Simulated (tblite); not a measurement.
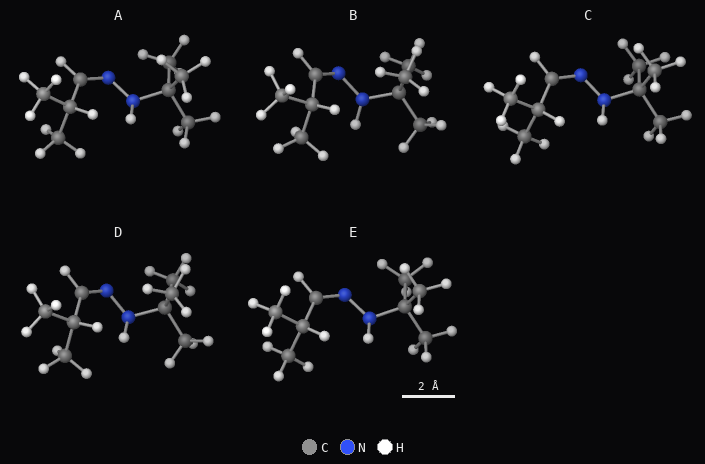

5 geometries from one relaxation of C8H18N2, in shuffled order. Style: ball-and-stick. Shown from a free direction.

These are results of GFN2-xTB geometry optimisation, gas phase in tblite 0.8.0, not measurements. 

> Order the frames from highest to lowest energy.

B, D, A, E, C. They are steps 0, 25, 42, 79, 188, at +2.205 eV, +0.741 eV, +0.315 eV, +0.061 eV relative to the last. Over 188 geometry steps the energy falls by 2.205 eV. The atom that moves furthest after the best rigid fit is an H atom (1.52 Å). Largest moves by element: H 1.52 Å, C 0.62 Å, N 0.59 Å. Among the contacts that change: N–N 1.395 → 1.337 Å, C–H 1.137 → 1.088 Å, C–C 1.494 → 1.536 Å, H–N 1.054 → 1.020 Å. Among the angles between lasting bonds that change: C–C–H 115.5° → 109.1°, H–C–H 114.7° → 108.6°, C–C–C 105.2° → 110.8°. Among other motions, groups turn about C–C by about 55°, C–C by about 55°, C–C by about 50°.

Cost: the GFN2-xTB geometry optimisation behind this (28 atoms in its input) needed 1.9 s (wall time) on one thread of Arm Neoverse V1, with a peak memory of 0.18 GiB. The host was shared with other jobs.
